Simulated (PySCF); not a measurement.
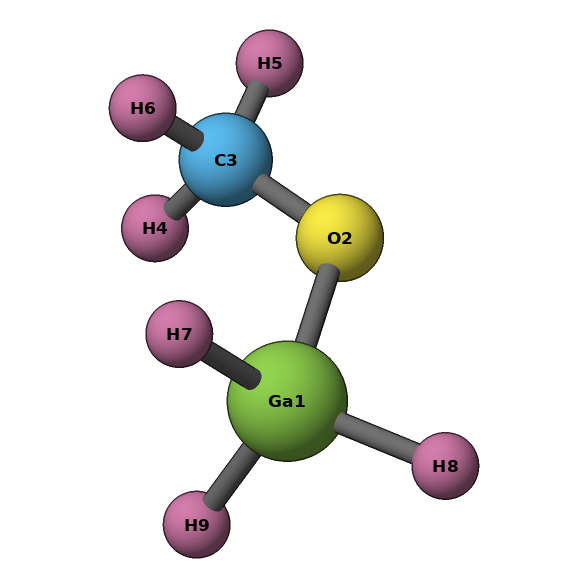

State: charge −1, singlet. Computed geometry: PBE0-D3(BJ)/def2-SVP optimisation. No frequency run is at hand to confirm it as a minimum. Method: GIAO PBE0/pcSseg-1 (pcSseg-2 on Ga) NMR shielding, non-relativistic, gas phase (PySCF 2.14.0). Principal shieldings σ11 ≤ σ22 ≤ σ33, span Ω = σ33 − σ11, skew κ = 3(σiso − σ22)/Ω.

Give the shielding tensors of the O atoms.

```
atom    σ11    σ22    σ33   σiso      Ω      κ
  O2  275.2  381.3  389.3  348.6  114.1  −0.86
```

Shieldings and span in ppm.

The PBE0/pcSseg-1 Ga:pcSseg-2 NMR shielding run behind this (9 atoms in its input) needed 14 s of wall time on one thread (processor not recorded).
